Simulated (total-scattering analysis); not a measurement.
# Coordination and bond angles in disordered BeF₂

72 atoms of disordered BeF₂ at 1100 K were simulated by ab initio molecular dynamics, DFT, PBE, plane waves, PAW, Langevin thermostat, no spin, fixed volume, run in the unnamed code. The density is 1.95 g/cm³, the mean pressure 0.9 GPa. All curves are averages over 1.3 ps. Such a short run of a small cell gives bond lengths well, but not slow rearrangements or the number of rare bonds. How it was made: a classical melt of SiO2 with the elements renamed and the cell rescaled, rescaled to the set density and run at 1430 K first.

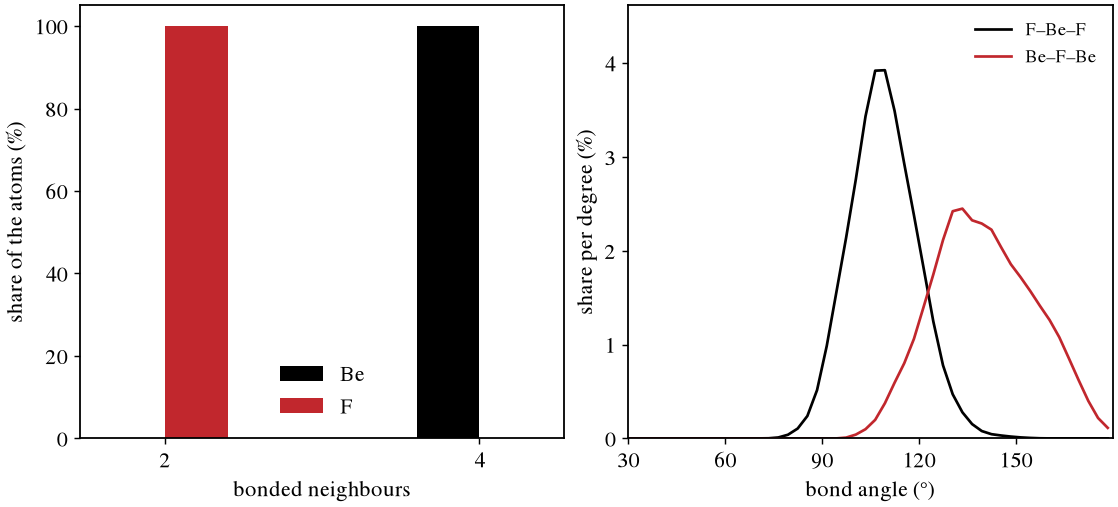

Two atoms count as bonded up to 2.22 Å for Be–F, the first minimum of their pair function; no other pairs are counted. All Be atoms have four neighbours. All F atoms have two neighbours. The F–Be–F angle is most often about 108°, near the 109.5° in a regular tetrahedron. The Be–F–Be angle is most common between 128° and 142°.

Measured cost: 87 min on 4 threads of Arm Neoverse V1, shared host (unnamed code, dynamics of 1172 steps, PBE, BeF2, 72 atoms, k-mesh 1×1×1, cutoff 420 eV).
